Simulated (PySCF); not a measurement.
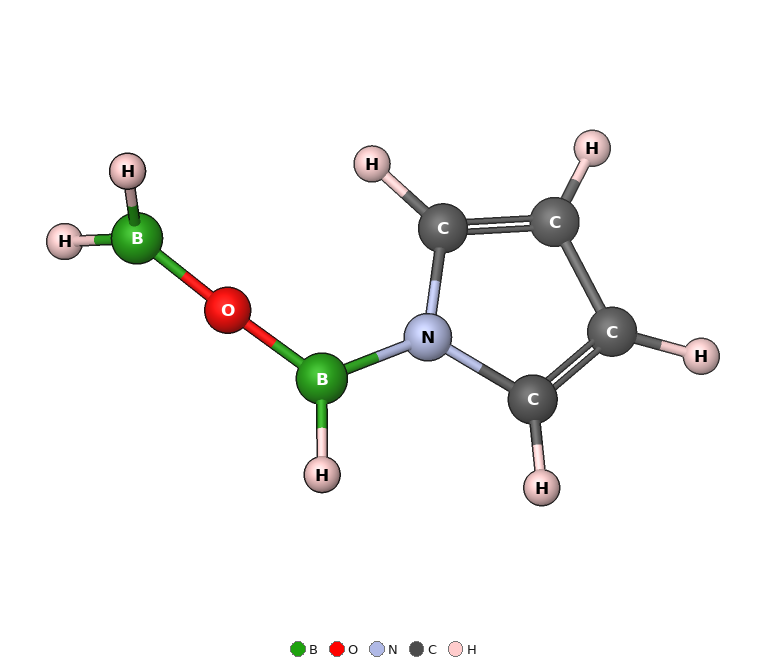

The computed structure is the end point of a GFN2-xTB optimisation. No frequency run is at hand to confirm it as a minimum. Method: B3LYP/pcJ-1, gas phase (PySCF 2.14.0).

### Estimate the LUMO energy (Kohn–Sham orbital).

−1.03 eV.

### What is the HOMO energy (Kohn–Sham orbital)?

−6.19 eV.

### What is the dipole moment?

0.37 D.

The geometry is semi-empirical. Around B such bond lengths and angles can be off by a tenth of an ångström or more and by several degrees, and values that hang on the shape move with them.

Cost: the B3LYP/pcJ-1 indirect spin-spin coupling run behind this (15 atoms in its input) took 2.3 min of wall time on one thread of Arm Neoverse N1, with a peak memory of 1.1 GiB. The host was shared, so the time is rough.
